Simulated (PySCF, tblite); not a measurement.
# C₇H₁₄GeO: geometry, infrared bands, NMR shifts, electronic excitations and core binding energies

What infrared bands, NMR shifts, electronic excitations and core binding energies should C₇H₁₄GeO (`CC[C@@H]1C=C[C@H](OC)[GeH2]1`) show?

Programs: tblite 0.8.0 and PySCF 2.14.0, with density-fitted response routines of our own. Each step states its level of theory. These are calculated values for one molecule in the gas phase, unless marked as measured. Atoms are numbered from 0 throughout.

### Step 1. The starting structure

23 atoms, charge 0, multiplicity 1; geometry from: force field or distance geometry start.

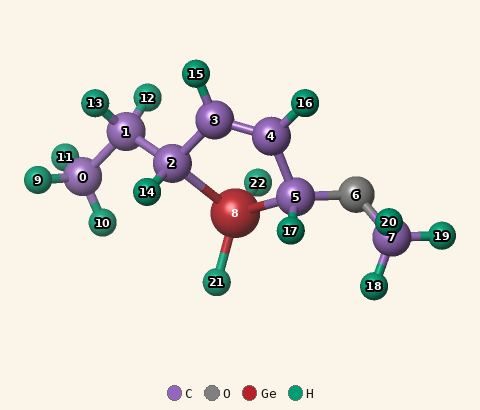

As it starts; carbon purple, oxygen grey, germanium red, hydrogen teal, atoms numbered.

### Step 2. Optimising the geometry with GFN2-xTB

Job settings and geometry (Å):

```
{"job": {"kind": "relax", "xc": "GFN2-xTB", "basis": "xTB"}, "charge": 0, "multiplicity": 1}
C     -3.357300     0.015700     0.581800
C     -2.420200     0.183900    -0.593400
C     -1.031100     0.634600    -0.195700
C     -0.112200     0.804300    -1.333800
C      1.115000     0.482800    -1.189600
C      1.640800    -0.041600     0.068700
O      2.592100    -1.040500    -0.092400
C      3.749500    -0.628600     0.588100
Ge    -0.024700    -0.736400     0.795200
H     -3.948200     0.975900     0.700700
H     -2.862500    -0.253000     1.510600
H     -4.174800    -0.744000     0.372600
H     -2.430000    -0.685400    -1.273000
H     -2.852200     1.022300    -1.188300
H     -1.090200     1.586300     0.371700
H     -0.521400     1.203700    -2.291900
H      1.844800     0.606400    -2.060300
H      2.027100     0.803400     0.674100
H      3.576500    -0.460600     1.681300
H      4.584100    -1.345000     0.446300
H      4.073200     0.340800     0.130900
H     -0.149200    -0.567700     2.314300
H     -0.233900    -2.130200     0.265400
```

Command:

```bash
OMP_NUM_THREADS=1 python probes_run.py task.json out
```

One launch serves the whole session: the jobs run in the order shown.

Standard output:

```text
step      E/eV     max force
  0    -762.89724    4.818
  1    -763.19054    3.332
  2    -763.34044    0.663
  3    -763.38633    0.604
  4    -763.43913    0.673
  5    -763.47631    0.395
  6    -763.50426    0.312
  7    -763.52307    0.251
  8    -763.54002    0.306
  9    -763.55530    0.253
 10    -763.56766    0.206
 11    -763.57565    0.188
 12    -763.58064    0.164
 13    -763.58477    0.159
 14    -763.58850    0.143
 15    -763.59173    0.136
 16    -763.59467    0.119
 17    -763.59748    0.126
 18    -763.60018    0.113
 19    -763.60282    0.115
 20    -763.60567    0.119
 21    -763.60912    0.132
 22    -763.61309    0.148
 23    -763.61700    0.148
 24    -763.62072    0.125
 25    -763.62473    0.146
 26    -763.62912    0.150
 27    -763.63376    0.158
 28    -763.63856    0.176
 29    -763.64371    0.169
 30    -763.64968    0.194
 31    -763.65601    0.187
 32    -763.66104    0.127
 33    -763.66426    0.106
 34    -763.66657    0.114
 35    -763.66563    0.247
 36    -763.67069    0.119
 37    -763.67271    0.101
 38    -763.67651    0.082
 39    -763.67760    0.078
 40    -763.67891    0.065
 41    -763.67987    0.058
 42    -763.68048    0.039
 43    -763.68083    0.034
 44    -763.68121    0.032
 45    -763.68161    0.038
 46    -763.68205    0.043
 47    -763.68239    0.036
 48    -763.68263    0.034
 49    -763.68284    0.034
 50    -763.68312    0.040
 51    -763.68347    0.040
 52    -763.68381    0.037
 53    -763.68409    0.036
 54    -763.68433    0.042
 55    -763.68462    0.048
 56    -763.68495    0.043
 57    -763.68526    0.044
 58    -763.68555    0.045
 59    -763.68589    0.053
 60    -763.68636    0.065
 61    -763.68692    0.058
 62    -763.68755    0.062
 63    -763.68827    0.068
 64    -763.68927    0.072
 65    -763.69054    0.091
 66    -763.69171    0.075
 67    -763.69249    0.049
 68    -763.69298    0.044
 69    -763.69345    0.049
 70    -763.69397    0.047
 71    -763.69440    0.042
 72    -763.69468    0.034
 73    -763.69491    0.033
 74    -763.69518    0.036
 75    -763.69553    0.044
 76    -763.69594    0.051
 77    -763.69637    0.044
 78    -763.69686    0.057
 79    -763.69745    0.059
 80    -763.69817    0.071
 81    -763.69899    0.092
 82    -763.69984    0.079
 83    -763.70066    0.066
 84    -763.70143    0.066
 85    -763.70212    0.072
 86    -763.70269    0.061
 87    -763.70311    0.046
 88    -763.70340    0.044
 89    -763.70365    0.039
 90    -763.70393    0.045
 91    -763.70424    0.038
 92    -763.70450    0.036
 93    -763.70475    0.029
 94    -763.70497    0.037
 95    -763.70523    0.041
 96    -763.70558    0.047
 97    -763.70604    0.054
 98    -763.70659    0.046
 99    -763.70716    0.045
100    -763.70771    0.045
101    -763.70828    0.057
102    -763.70885    0.054
103    -763.70939    0.051
104    -763.70991    0.057
105    -763.71048    0.058
106    -763.71118    0.079
107    -763.71218    0.088
108    -763.71359    0.121
109    -763.71579    0.118
110    -763.71728    0.089
111    -763.71899    0.103
112    -763.72100    0.115
113    -763.72249    0.171
114    -763.72463    0.193
115    -763.72813    0.114
116    -763.73109    0.107
117    -763.73297    0.124
118    -763.73594    0.145
119    -763.73833    0.110
120    -763.74008    0.141
121    -763.74087    0.120
122    -763.74280    0.095
123    -763.74421    0.126
124    -763.74647    0.147
125    -763.74954    0.130
126    -763.75250    0.107
127    -763.75537    0.102
128    -763.75758    0.100
129    -763.75939    0.101
130    -763.76098    0.256
131    -763.75730    0.309
132    -763.76385    0.088
133    -763.76460    0.073
134    -763.76703    0.069
135    -763.76810    0.089
136    -763.76993    0.088
137    -763.77117    0.092
138    -763.77184    0.071
139    -763.77261    0.059
140    -763.77364    0.052
141    -763.77426    0.044
142    -763.77482    0.057
143    -763.77524    0.052
144    -763.77574    0.058
145    -763.77629    0.056
146    -763.77680    0.044
147    -763.77715    0.036
148    -763.77741    0.035
149    -763.77768    0.039
150    -763.77798    0.034
151    -763.77827    0.036
152    -763.77854    0.032
153    -763.77883    0.032
154    -763.77923    0.039
155    -763.77975    0.047
156    -763.78029    0.047
157    -763.78075    0.049
158    -763.78121    0.050
159    -763.78171    0.044
160    -763.78237    0.046
161    -763.78282    0.049
162    -763.78317    0.044
163    -763.78348    0.048
164    -763.78385    0.041
165    -763.78425    0.048
166    -763.78466    0.044
167    -763.78492    0.033
168    -763.78518    0.033
169    -763.78556    0.055
170    -763.78608    0.064
171    -763.78660    0.055
172    -763.78696    0.040
173    -763.78717    0.046
174    -763.78739    0.034
175    -763.78768    0.039
176    -763.78793    0.041
177    -763.78818    0.041
178    -763.78843    0.044
179    -763.78872    0.032
180    -763.78901    0.038
181    -763.78922    0.030
182    -763.78943    0.034
183    -763.78965    0.031
184    -763.78988    0.035
185    -763.79012    0.037
186    -763.79036    0.035
187    -763.79054    0.026
188    -763.79065    0.016
189    -763.79071    0.014
190    -763.79078    0.017
191    -763.79085    0.021
192    -763.79092    0.026
193    -763.79101    0.030
194    -763.79113    0.027
195    -763.79131    0.036
196    -763.79155    0.039
197    -763.79180    0.032
198    -763.79202    0.037
199    -763.79225    0.035
200    -763.79256    0.032
201    -763.79290    0.036
202    -763.79319    0.040
203    -763.79334    0.030
204    -763.79343    0.024
205    -763.79351    0.022
206    -763.79361    0.027
207    -763.79368    0.026
208    -763.79374    0.016
209    -763.79380    0.012
210    -763.79385    0.016
211    -763.79391    0.021
212    -763.79395    0.018
213    -763.79400    0.013
214    -763.79404    0.016
215    -763.79409    0.023
216    -763.79414    0.025
217    -763.79418    0.018
218    -763.79422    0.013
219    -763.79426    0.013
220    -763.79430    0.017
221    -763.79433    0.015
222    -763.79436    0.014
223    -763.79439    0.011
224    -763.79441    0.011
225    -763.79443    0.009
```

Relaxation path: (not every step is listed)

```csv
step,energy from step 0 (eV),largest force (eV/Å)
0,0.0000,4.8178
1,-0.2933,3.3316
2,-0.4432,0.6630
3,-0.4891,0.6036
4,-0.5419,0.6728
5,-0.5791,0.3951
6,-0.6070,0.3116
7,-0.6258,0.2505
8,-0.6428,0.3065
29,-0.7465,0.1686
50,-0.7859,0.0399
71,-0.7972,0.0422
92,-0.8073,0.0365
113,-0.8252,0.1714
134,-0.8698,0.0695
155,-0.8825,0.0470
176,-0.8907,0.0409
197,-0.8946,0.0321
218,-0.8970,0.0128
220,-0.8971,0.0168
221,-0.8971,0.0152
222,-0.8971,0.0136
223,-0.8972,0.0112
224,-0.8972,0.0113
225,-0.8972,0.0094
```

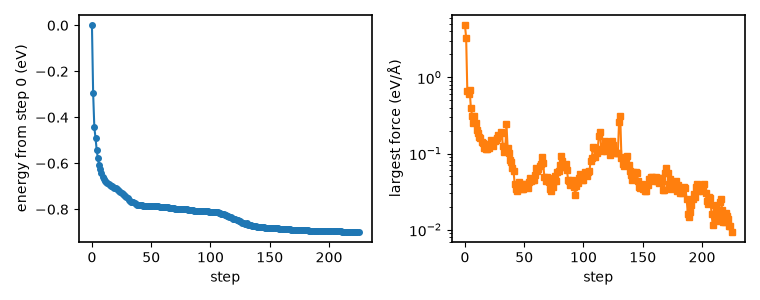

Energy and force, step by step.

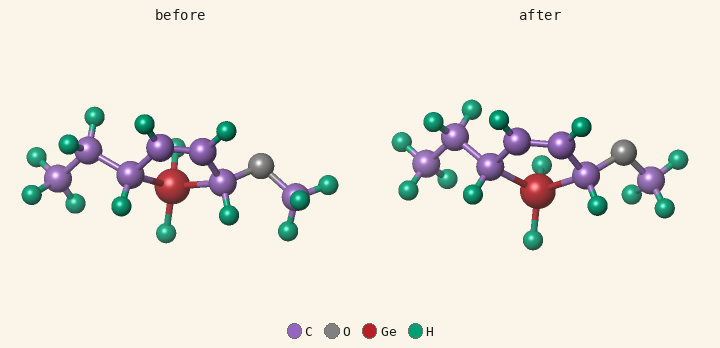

Before and after, at one scale.

Close pairs (by a distance rule), those that changed most:

```csv
bond,before (Å),after (Å),change (Å)
C5–Ge8,1.945,2.020,+0.075
C4–H16,1.143,1.080,-0.063
C0–H11,1.135,1.088,-0.048
C3–C4,1.277,1.324,+0.047
C0–H9,1.134,1.088,-0.045
C4–C5,1.461,1.499,+0.038
C3–H15,1.116,1.082,-0.034
C2–Ge8,1.968,1.999,+0.031
```

The final coordinates are the input of the step that follows.

### Step 3. Vibrational analysis with GFN2-xTB

Job settings and geometry (Å):

```
{"job": {"kind": "ir", "xc": "GFN2-xTB", "basis": "xTB"}, "charge": 0, "multiplicity": 1}
C     -3.242692    -0.289466     0.540949
C     -2.331606    -0.004375    -0.643229
C     -1.081891     0.760321    -0.212621
C     -0.209075     1.115249    -1.381019
C      1.102754     0.945195    -1.337977
C      1.761992     0.394441    -0.109590
O      2.687829    -0.606363    -0.476915
C      3.439136    -1.059626     0.608154
Ge     0.179502    -0.236403     0.975906
H     -3.577584     0.640057     0.997170
H     -2.704693    -0.865523     1.295060
H     -4.117268    -0.855943     0.229599
H     -2.030152    -0.946360    -1.109188
H     -2.876412     0.577831    -1.392256
H     -1.401112     1.685842     0.280527
H     -0.695198     1.513920    -2.261333
H      1.746909     1.175396    -2.173249
H      2.298655     1.207711     0.409896
H      2.783817    -1.464014     1.397233
H      4.093739    -1.846596     0.239123
H      4.043117    -0.252171     1.042816
H      0.148961     0.167906     2.435815
H     -0.023478    -1.730046     0.928143
```

Standard output:

```text
mode    cm-1     km/mol
  1      27.9      0.27
  2      91.6      0.43
  3     108.4      2.33
  4     156.5      0.09
  5     167.7      1.58
  6     180.3      0.76
  7     239.7      0.46
  8     258.2      7.20
  9     266.4      2.08
 10     288.7      2.69
 11     378.9      0.24
 12     426.1     41.91
 13     458.2      3.56
 14     495.9      2.61
 15     512.8      1.39
 16     572.9    225.31
 17     585.9     42.47
 18     612.0     35.45
 19     743.5     24.49
 20     771.0      3.40
 21     811.5    207.03
 22     840.0      2.27
 23     903.1      0.92
 24     941.3      8.35
 25     992.1     14.53
 26    1024.0     18.08
 27    1033.7     12.06
 28    1040.6     14.44
 29    1097.9      0.87
 30    1108.1     35.68
 31    1119.6     53.77
 32    1136.4     14.29
 33    1141.1      5.35
 34    1158.8     14.40
 35    1179.3     12.05
 36    1201.9      5.93
 37    1236.9      0.25
 38    1271.5      3.09
 39    1282.8     20.77
 40    1321.9      0.70
 41    1339.0      4.35
 42    1407.0      0.28
 43    1411.2      3.22
 44    1463.5      5.73
 45    1485.3      2.68
 46    1490.4      0.38
 47    1494.2      3.18
 48    1499.5      1.61
 49    1700.3     17.92
 50    1872.2    311.33
 51    1973.0    512.46
 52    2769.7     80.02
 53    2832.4     71.85
 54    2887.7     45.26
 55    2896.2     56.70
 56    2944.7     49.58
 57    2961.9     35.70
 58    2990.7     57.37
 59    3026.2     36.19
 60    3026.6     26.86
 61    3035.0     39.56
 62    3051.3     46.85
 63    3081.9     59.22
```

The strongest bands and the atoms that carry them (share of the mass-weighted mode):

```csv
cm⁻¹,km/mol,atoms
573,225.3,"H21 52 %, H22 22 %"
812,207.0,"H21 49 %, H22 46 %"
1872,311.3,"H21 74 %, H22 25 %"
1973,512.5,"H22 74 %, H21 24 %"
2770,80.0,H17 93 %
2832,71.8,H18 88 %
2991,57.4,H10 91 %
3082,59.2,H16 86 %
```

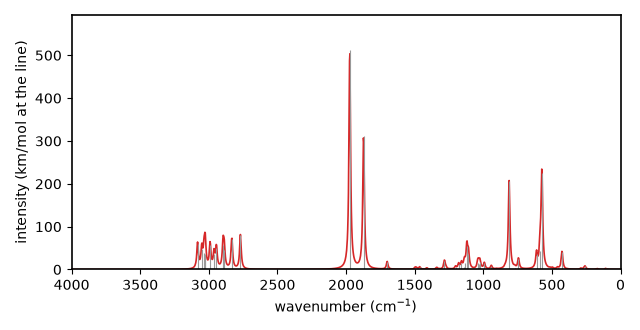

The infrared spectrum from these modes, unscaled. Lines are broadened to a width of 14 cm⁻¹ (Lorentzian).

### Step 4. Relaxing the molecule at PBE0-D3(BJ)/def2-SVP

Job settings and geometry (Å):

```
{"job": {"xc": "PBE0", "basis": "def2-SVP", "d3": "d3bj", "grid": 1, "shake": 0.01, "kind": "geom"}, "charge": 0, "multiplicity": 1}
C     -3.222280    -0.315020     0.545130
C     -2.337280    -0.008900    -0.645380
C     -1.102090     0.758000    -0.221270
C     -0.175850     1.117510    -1.384550
C      1.099940     0.938510    -1.348530
C      1.758080     0.399260    -0.111980
O      2.697410    -0.608360    -0.476670
C      3.454590    -1.054170     0.603100
Ge     0.177670    -0.231000     0.995260
H     -3.580280     0.637620     1.007190
H     -2.713560    -0.868440     1.303890
H     -4.111460    -0.855030     0.236300
H     -2.058430    -0.936150    -1.118780
H     -2.893100     0.580600    -1.385250
H     -1.405560     1.675080     0.280790
H     -0.695730     1.527980    -2.253860
H      1.748850     1.186510    -2.175300
H      2.289400     1.213550     0.415720
H      2.781670    -1.471840     1.399520
H      4.068800    -1.839690     0.244040
H      4.026730    -0.251560     1.033180
H      0.156530     0.147560     2.426670
H     -0.016380    -1.718480     0.906560
```

Standard output:

```text
step   0  E = -2426.17432653  max force = 0.077132
step   1  E = -2426.18525446  max force = 0.011038
step   2  E = -2426.18594770  max force = 0.002284
step   3  E = -2426.18596347  max force = 0.002234
step   4  E = -2426.18601212  max force = 0.000588
step   5  E = -2426.18602721  max force = 0.000318
step   6  E = -2426.18604061  max force = 0.000260
optimisation converged
```

Run time: 5.1 min. Hardware: 1 thread of Arm Neoverse N1, shared host; peak memory 1.1 GiB.

Relaxation path:

```csv
step,energy from step 0 (eV),largest force component (eV/Å)
0,0.0000,3.9663
1,-0.2974,0.5676
2,-0.3162,0.1174
3,-0.3167,0.1149
4,-0.3180,0.0302
5,-0.3184,0.0164
6,-0.3188,0.0134
```

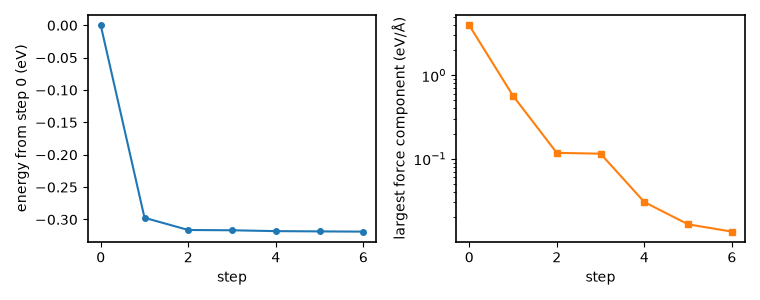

Energy and force, step by step.

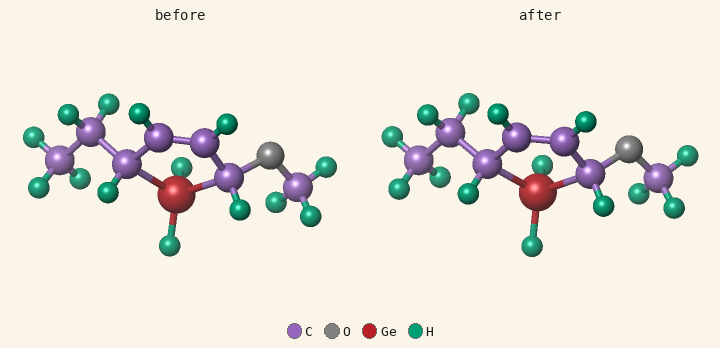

The geometry before (left) and after (right).

Distances of close pairs at the start and the end, largest changes first:

```csv
bond,before (Å),after (Å),change (Å)
Ge8–H21,1.481,1.542,+0.062
C3–C4,1.289,1.340,+0.051
C2–Ge8,2.024,1.981,-0.043
Ge8–H22,1.503,1.542,+0.039
C7–H19,1.060,1.099,+0.039
C0–H10,1.068,1.103,+0.035
C7–H20,1.075,1.109,+0.034
C5–Ge8,2.030,2.002,-0.028
```

The end geometry stands in the next job.

```csv
at the end point,value
point group (found at 0.08 Å tolerance),C1
"rotational constants (GHz, main isotopes)","2.252, 0.772, 0.632"
dipole moment (D),0.98
```

[end of part 1 of 3]
